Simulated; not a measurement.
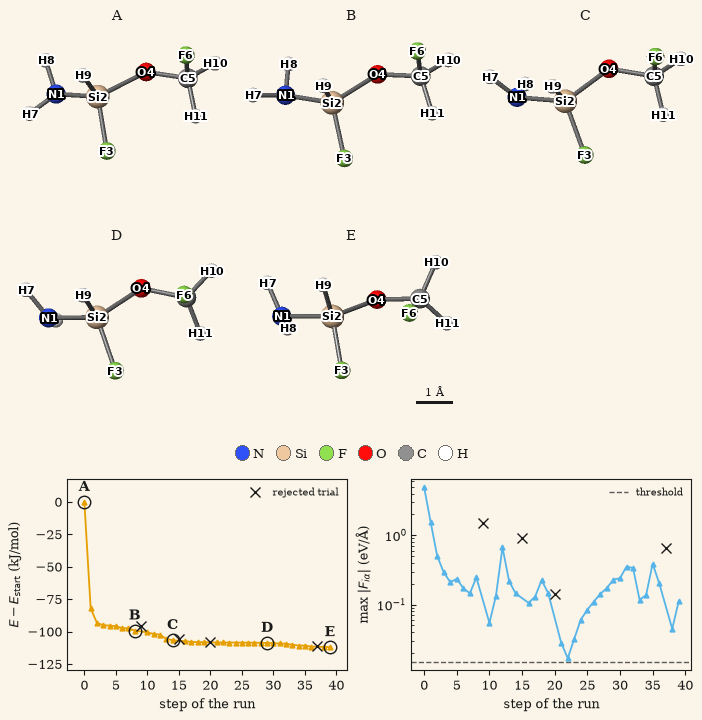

Frames of a relaxation of CH5F2NOSi, marked on the history of the run. The picture is a ball-and-stick view, seen at a tilt.

The run was meant to prepare an end point of a later path (torsion) calculation, from a guessed geometry; whether the relaxed structure still is that end point isn't judged here.

The calculation used RKS PBE0-D4/STO-3G. (no spin polarisation; force threshold 0.015 eV/Å; at most 40 steps)

Describe the path.

Answer. The relaxation stopped without meeting its thresholds, so the last structure isn't shown to be converged. It used up its limit of 40 steps. The largest move after the best rigid fit is that of H8, 1.49 Å. Largest moves by element: H 1.49 Å, F 1.12 Å, N 0.41 Å, O 0.32 Å, Si 0.19 Å, C 0.08 Å. Some distances before and after: Si2–F6 3.005 → 2.417 Å, N1–Si2 1.642 → 1.749 Å, O4–C5 1.340 → 1.434 Å, C5–H10 1.055 → 1.128 Å. Among the angles between lasting bonds that change: Si2–O4–C5 119.9° → 108.4°, N1–Si2–H9 112.0° → 106.2°, Si2–N1–H8 107.7° → 113.2°. Among other motions, groups turn about N1–Si2 by about 110°, O4–C5 by about 70°. Over 35 accepted moves (39 points after the start) the energy falls by 111.9 kJ/mol. The largest force component goes from 4.9 to 0.11 eV/Å. The line search rejected the trial steps at points 9, 15, 20, 37 of the run, counted from 0. From step 0 to 8: H7 moves most (0.65 Å), energy −99.1 kJ/mol. From step 8 to 14: H8 moves most (0.62 Å), energy −7.41 kJ/mol. From step 14 to 29: F6 moves most (0.57 Å), energy −2.13 kJ/mol. From step 29 to 39: F6 moves most (0.60 Å), energy −3.30 kJ/mol.

```tsv
step	E − E(0), kJ/mol	largest force component, eV/Å	note
0	0.00	4.8946	
1	-82.03	1.5428	
2	-93.23	0.5026	
3	-94.96	0.2914	
4	-95.29	0.2115	
5	-95.80	0.2348	
6	-97.17	0.1728	
7	-97.45	0.1454	
8	-99.12	0.2463	
9	-95.61	1.5034	rejected
10	-100.50	0.0544	
12	-102.26	0.6694	
13	-105.56	0.2205	
15	-105.40	0.9280	rejected
16	-107.32	0.1059	
18	-108.05	0.2247	
19	-108.06	0.1464	
21	-108.28	0.0280	
22	-108.30	0.0169	
24	-108.35	0.0609	
25	-108.38	0.0842	
27	-108.47	0.1429	
28	-108.54	0.1740	
30	-108.83	0.2403	
31	-109.05	0.3543	
33	-110.06	0.1171	
34	-110.62	0.1375	
36	-111.41	0.2042	
37	-110.75	0.6618	rejected
39	-111.95	0.1124
```

Limits of the set-up: STO-3G is a minimal basis, so the numbers are rough.

Timing: the PBE0-D4/STO-3G relaxation behind this (11 atoms in its input) lasted 4 min of wall time on one thread of AMD EPYC (Zen 3), with a peak memory of 0.19 GiB. Command: `dft run input.yaml --threads 1 --pin off --max-ram 2048MiB --backend cpu --events-out ev --progress --plain --runs-dir out`. The host was shared with other jobs. The program was a development build.
